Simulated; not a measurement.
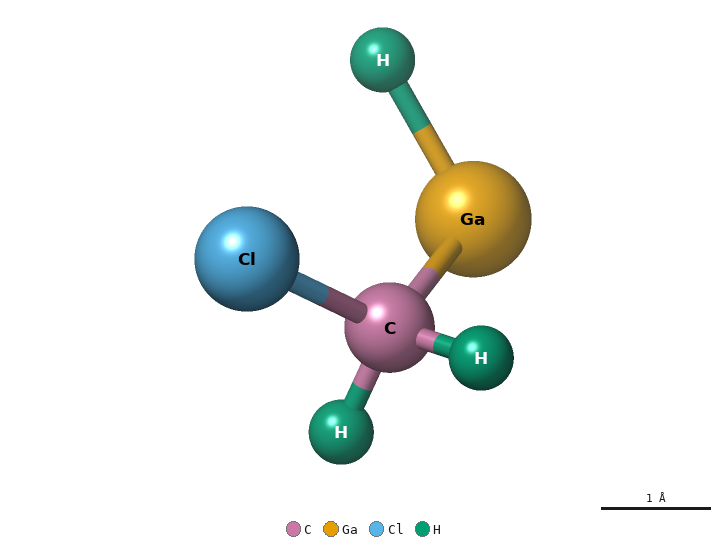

Rendered structure (ball-and-stick style). Every bond is drawn as one stick, whatever its order.

Charge −1, singlet. The computed structure is the end point of a PBE-D4/def2-SVPD optimisation. No frequency run is at hand to confirm it as a minimum.

**Give the formula.**

CH₃ClGa⁻, 6 atoms: 1 carbon, 3 hydrogen, 1 chlorine and 1 gallium.

**How many sets of symmetry-equivalent atoms are there?**

5: 1 C, 1 Ga, 1 Cl, 2 H, 1 H.

**What is the point group of this geometry?**

Cs.

**Count the bonded pairs by element.**

2 C–H, 1 C–Ga, 1 Ga–H, 1 C–Cl. Sticks follow a distance rule.

Run time: the run behind this (6 atoms in its input) took 75 s of wall time on 2 threads of Intel Xeon Platinum 8259CL. The host was shared, so the time is rough. The program was a development build.
